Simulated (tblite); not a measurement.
# C3H4B+ (SMILES Bc1c[cH+]1): GFN2-xTB

Aim: the energy change on altering one bond length of C3H4B+ at GFN2-xTB, from 2 runs. Input form: a Python script.

Program for the calculation: tblite 0.8.0.

6 further runs of the same task are left out: 6 set aside as unsound or not needed.

### Step 1. The structure to begin with

The species is C3H4B+ (8 atoms), meant as a singlet with charge +1. As SMILES, `Bc1c[cH+]1`. The coordinates come from a GFN2-xTB relaxation.

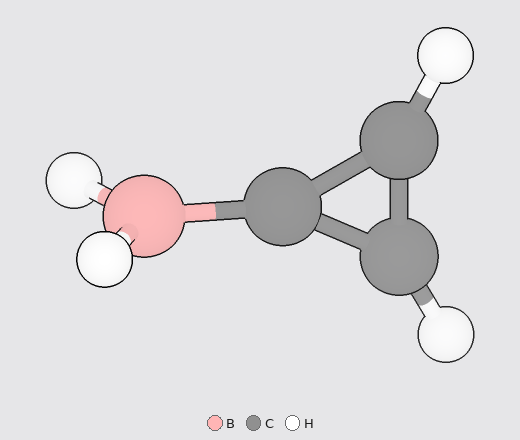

The structure, seen from a chosen angle (boron pink, carbon grey, hydrogen white).

### Step 2. Energy and forces at GFN2-xTB

Contents of start.xyz:

```xyz
8
start geometry
B     -0.203740     1.471510    -0.339970
C     -0.003080     0.045170    -0.011230
C      0.517160    -0.981960     0.808190
C     -0.194020    -1.329870    -0.275240
H     -1.127790     2.040950     0.083470
H      0.559020     2.029250    -1.022170
H      1.083000    -1.218790     1.682800
H     -0.630560    -2.056260    -0.925840
```

Contents of script.py:

```python
"""GFN2-xTB energy and gradient"""
import json
import numpy as np
from tblite.interface import Calculator
from tblite.interface import symbols_to_numbers

symbols = list(map(str, np.loadtxt("start.xyz", skiprows=2, usecols=0, dtype=str, ndmin=1)))
numbers = np.array(symbols_to_numbers(symbols))
positions = np.loadtxt("start.xyz", skiprows=2, usecols=(1, 2, 3), ndmin=2) / 0.529177210903

calc = Calculator("GFN2-xTB", numbers, positions, charge=1, uhf=0)
calc.set("accuracy", 0.1)
calc.add("spin-polarization", 1.0)
sp = calc.singlepoint()

print(f"Energy: {sp.get('energy'):.8f} Eh")
eps = np.atleast_2d(sp.get("orbital-energies")) * 27.211386
occ = np.atleast_2d(sp.get("orbital-occupations"))
filled = occ.sum(axis=0) if eps.shape[0] == 1 else occ[0]
homo = np.nonzero(filled > 0.5)[0].max()
print(f"HOMO {eps[0, homo]:.4f} eV")
if homo + 1 < eps.shape[1]:
    print(f"LUMO {eps[0, homo + 1]:.4f} eV, gap {eps[0, homo + 1] - eps[0, homo]:.4f} eV")
mu = sp.get("dipole") * 2.541746
print(f"|mu|: {np.linalg.norm(mu):.4f} D, components " + " ".join(f"{c:.4f}" for c in mu))
q = sp.get("charges")
g = sp.get("gradient")
print("atom     charge      dE/dx        dE/dy        dE/dz   (Eh/bohr)")
for i, s in enumerate(symbols):
    print(f"{s:<2}{i + 1:<3} {q[i]:9.4f} {g[i, 0]:12.7f} {g[i, 1]:12.7f} {g[i, 2]:12.7f}")
print(f"gradient norm {np.linalg.norm(g):.6f} Eh/bohr")
out = {k: np.asarray(sp.get(k)).tolist() for k in ("energy", "gradient", "charges", "dipole", "orbital-energies", "orbital-occupations")}
out.update(symbols=symbols, positions=(positions * 0.529177210903).tolist())
json.dump(out, open("results.json", "w"))
```

The run is started by

```console
$ python script.py
```

What it wrote:

```text
------------------------------------------------------------
  cycle        total energy    energy error   density error
------------------------------------------------------------
      1     -9.098174053718  -9.2898018E+00   2.7026480E-01
      2     -9.107451191558  -9.2771378E-03   1.6186884E-01
      3     -9.085622516771   2.1828675E-02   3.8753244E-02
      4     -9.114384367960  -2.8761851E-02   1.1479795E-02
      5     -9.114808818607  -4.2445065E-04   5.5664361E-03
      6     -9.115014733386  -2.0591478E-04   3.5696181E-03
      7     -9.115082964663  -6.8231277E-05   2.4968566E-03
      8     -9.115188016604  -1.0505194E-04   8.6051637E-04
      9     -9.115202616715  -1.4600111E-05   6.3288120E-05
     10     -9.115202544851   7.1863862E-08   8.1132298E-05
     11     -9.115202638881  -9.4029863E-08   4.2583013E-05
     12     -9.115202675267  -3.6385565E-08   4.1946295E-06
     13     -9.115202675607  -3.4033576E-10   3.6737783E-07
------------------------------------------------------------

 total:                                   0.004 sec
Energy: -9.11520268 Eh
HOMO -17.7428 eV
LUMO -13.8504 eV, gap 3.8923 eV
|mu|: 1.3837 D, components 0.1842 -1.3360 0.3096
atom     charge      dE/dx        dE/dy        dE/dz   (Eh/bohr)
B 1      0.2180   -0.0001916    0.0000852    0.0000738
C 2      0.0717    0.0000414    0.0000799   -0.0000624
C 3      0.0809    0.0001149   -0.0000326    0.0001784
C 4      0.0808    0.0000337    0.0000005   -0.0001051
H 5      0.0853    0.0002197   -0.0001521   -0.0000919
H 6      0.0852   -0.0000596    0.0000181    0.0000176
H 7      0.1891   -0.0000829   -0.0000002   -0.0000349
H 8      0.1890   -0.0000756    0.0000013    0.0000244
gradient norm 0.000467 Eh/bohr
```

Wall time 0.17 s (1 thread of Intel Xeon at 2.70GHz, shared host).

### Step 3. The distorted shape, same level

Contents of script.py:

```python
import json
import numpy as np
from tblite.interface import Calculator

symbols = ["B", "C", "C", "C", "H", "H", "H", "H"]
numbers = np.array([5, 6, 6, 6, 1, 1, 1, 1])
positions = np.array([  # bohr
    [1.012009, 1.919845, -1.282627],
    [1.391201, -0.775547, -0.661398],
    [2.374312, -2.716542, 0.887081],
    [1.030377, -3.373996, -1.160305],
    [-2.131214, 3.856837, 0.157735],
    [2.453416, 2.973820, -2.571798],
    [3.443595, -3.164086, 2.539854],
    [0.205436, -4.746675, -2.389761],
])

calculator = Calculator("GFN2-xTB", numbers, positions, charge=1, uhf=0)
calculator.set("verbosity", 0)
calculator.set("accuracy", 0.1)
calculator.add("spin-polarization", 1.0)
result = calculator.singlepoint()

print(f"Energy: {result.get('energy') * 627.5095:.8f} kcal/mol")
eps = np.atleast_2d(result.get("orbital-energies")) * 27.211386
occ = np.atleast_2d(result.get("orbital-occupations"))
filled = occ.sum(axis=0) if eps.shape[0] == 1 else occ[0]
homo = np.nonzero(filled > 0.5)[0].max()
print(f"HOMO {eps[0, homo]:.4f} eV")
if homo + 1 < eps.shape[1]:
    print(f"LUMO {eps[0, homo + 1]:.4f} eV, gap {eps[0, homo + 1] - eps[0, homo]:.4f} eV")
mu = result.get("dipole") * 2.541746
print(f"|mu|: {np.linalg.norm(mu):.4f} D, components " + " ".join(f"{c:.4f}" for c in mu))
q = result.get("charges")
g = result.get("gradient")
print("atom     charge      dE/dx        dE/dy        dE/dz   (Eh/bohr)")
for i, s in enumerate(symbols):
    print(f"{s:<2}{i + 1:<3} {q[i]:9.4f} {g[i, 0]:12.7f} {g[i, 1]:12.7f} {g[i, 2]:12.7f}")
print(f"gradient norm {np.linalg.norm(g):.6f} Eh/bohr")
out = {k: np.asarray(result.get(k)).tolist() for k in ("energy", "gradient", "charges", "dipole", "orbital-energies", "orbital-occupations")}
out.update(symbols=symbols, positions=(positions * 0.529177210903).tolist())
json.dump(out, open("results.json", "w"))
```

The run is started by

```console
$ python script.py
```

What it wrote:

```text
Energy: -5659.42495771 kcal/mol
HOMO -16.4427 eV
LUMO -14.1227 eV, gap 2.3200 eV
|mu|: 3.9804 D, components 2.8513 -2.5741 -1.0429
atom     charge      dE/dx        dE/dy        dE/dz   (Eh/bohr)
B 1      0.2415    0.0284905   -0.0088357   -0.0158953
C 2      0.0522    0.0085950   -0.0238104    0.0020135
C 3      0.0749    0.0002844    0.0056277   -0.0004064
C 4      0.0749   -0.0009541    0.0050958   -0.0024390
H 5      0.1322   -0.0440994    0.0275836    0.0200797
H 6      0.0641    0.0078395   -0.0049443   -0.0035709
H 7      0.1801    0.0002780   -0.0001834    0.0006270
H 8      0.1801   -0.0004339   -0.0005333   -0.0004086
gradient norm 0.071138 Eh/bohr
```

Run time: 0.16 s. Hardware: 1 thread of Intel Xeon at 2.70GHz, shared host.

### Step 4. Results

At GFN2-xTB:

| quantity | value |
| --- | --- |
| first shape: total energy | -9.11520 Eh |
| first shape: HOMO energy | -17.74 eV |
| first shape: LUMO energy | -13.85 eV |
| first shape: HOMO–LUMO gap | 3.89 eV |
| first shape: largest force on an atom | 0.015 eV/Å |
| distorted shape: total energy | -9.01887 Eh |
| distorted shape: HOMO energy | -16.44 eV |
| distorted shape: LUMO energy | -14.12 eV |
| distorted shape: HOMO–LUMO gap | 2.32 eV |
| distorted shape: largest force on an atom | 2.867 eV/Å |
| energy change with the B1–H5 bond stretched from 1.165 to 2.097 Å | 2.621 eV |

**Reading.** With the B1–H5 bond stretched from 1.165 to 2.097 Å the energy rises by 2.62 eV (253 kJ/mol).
